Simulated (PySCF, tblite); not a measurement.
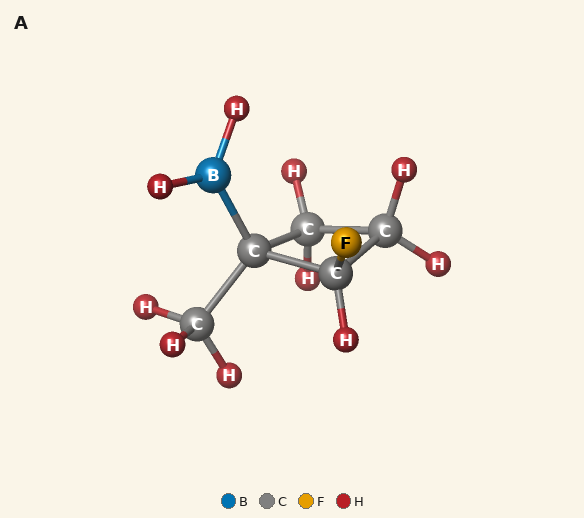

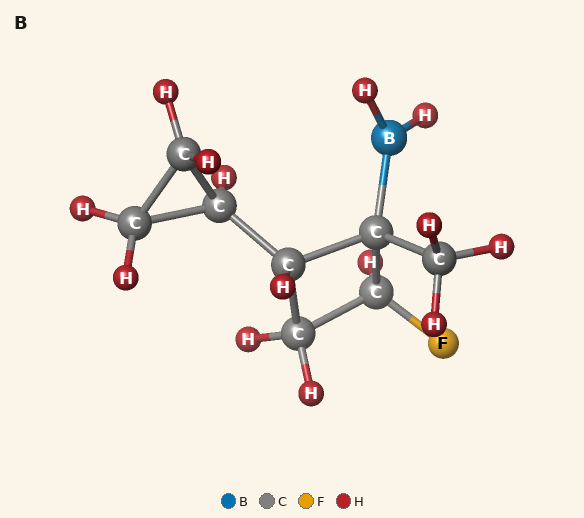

Two related species, optimised with GFN2-xTB; properties computed with PySCF 2.14.0. Both: charge 0, singlet.

**What are A and B?**

A is C5H10BF (B[C@@]1(C)CC[C@H]1F), B is C8H14BF (B[C@@]1(C)[C@@H](C2CC2)C[C@@H]1F).

Compare them. With PBE0/pcSseg-1: dipole moment (D), HOMO–LUMO gap (eV), HOMO energy (Kohn–Sham orbital) (eV), shielding of B (ppm), Hirshfeld charge of B (e), IAO charge of B (e). With GFN2-xTB: mean B–C length (Å), mean B–H length (Å).

```tsv
quantity	A	B
dipole moment (D)	1.97	1.67
HOMO–LUMO gap (eV)	6.70	6.31
HOMO energy (Kohn–Sham orbital) (eV)	−8.18	−7.77
shielding of B (ppm)	5.2	8.6
Hirshfeld charge of B (e)	0.16	0.15
IAO charge of B (e)	0.08	0.06
mean B–C length (Å)	1.580	1.574
mean B–H length (Å)	1.167	1.168
```

Each is one conformer, and GFN2-xTB frequency runs at these geometries show minima.

The geometry is semi-empirical. Around B such bond lengths and angles can be off by a tenth of an ångström or more and by several degrees, and values that hang on the shape move with them.

Wall times with 17 to 24 atoms in the input: PBE0/pcSseg-1 NMR shielding in PySCF (2 runs), 42 s to 1.8 min each. They ran on one thread of Arm Neoverse N1. The hosts were shared with other jobs, which can slow a run.
